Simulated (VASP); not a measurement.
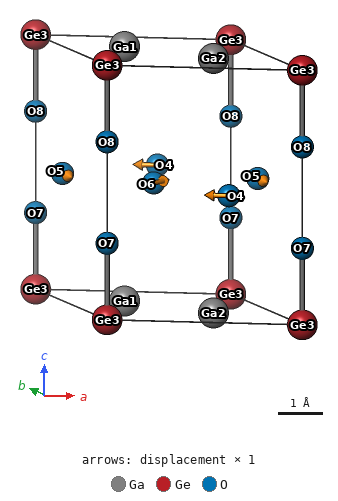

A relaxation of a crystal of Ga2GeO5 (a generated structure, set up in P-62m). The starting structure is drawn; orange arrows show the displacements (the part carried along by the change of the cell is left out), at their true length.

The picture is a ball-and-stick view of the cell of the calculation, seen slightly off an axis.

The run lets cell and atoms move.

Computed with Kohn-Sham DFT of a periodic cell, PBE, VASP PAW PBE potentials, recommended in VASP.

The input:
```
PREC     = Normal         # precision mode
ENCUT    = 520            # plane-wave cutoff, eV
EDIFF    = 1E-4           # SCF threshold, eV
ISMEAR   = 0              # smearing method
SIGMA    = 0.15           # smearing width, eV
LREAL    = F              # projectors in reciprocal space
LASPH    = T              # aspherical terms in the spheres
NELM     = 60             # most SCF steps
ALGO     = Fast           # electronic algorithm
ISIF     = 3              # what is computed and relaxed
LWAVE    = F              # write WAVECAR
LCHARG   = F              # write CHGCAR
GGA      = PE             # functional
IBRION   = 2              # ionic algorithm
NSW      = 24             # ionic steps
EDIFFG   = -0.08          # ionic threshold
```

Command:
```bash
cat potpaw_PBE.64/Ga_d/POTCAR potpaw_PBE.64/Ge_d/POTCAR potpaw_PBE.64/O/POTCAR > POTCAR
mpirun -np 1 vasp_std > vasp.out
```

Describe the change and its energy.

The energy falls by 2.189 eV per cell of the calculation in 17 geometry steps. Largest force component: 1.4 eV/Å at the start, 0.065 eV/Å at the end. Pressure: 6.69 GPa at the start and 0.10 GPa at the end. The largest moves relative to the cell, 0.59 Å, are those of O4, O5 and O6. O4 goes along −a. Ga and Ge stay in place. The volume changes by +6.4 %, with a = b 4.531 → 4.927 Å (+8.8 %), c 5.919 → 5.323 Å (−10.1 %). Some distances before and after: Ge3–O7 1.780 → 1.634 Å. The space group stays P-62m (No. 189).

Limits of the set-up: without a dispersion correction the spacing of layers or molecules that only dispersion holds together is unreliable.

Cost: the PBE cell relaxation behind this (8 atoms in its input) took 9 min (wall time) on one MPI rank of Intel Xeon Platinum 8259CL (Skylake/Cascade Lake). The host was shared, so the time is rough.
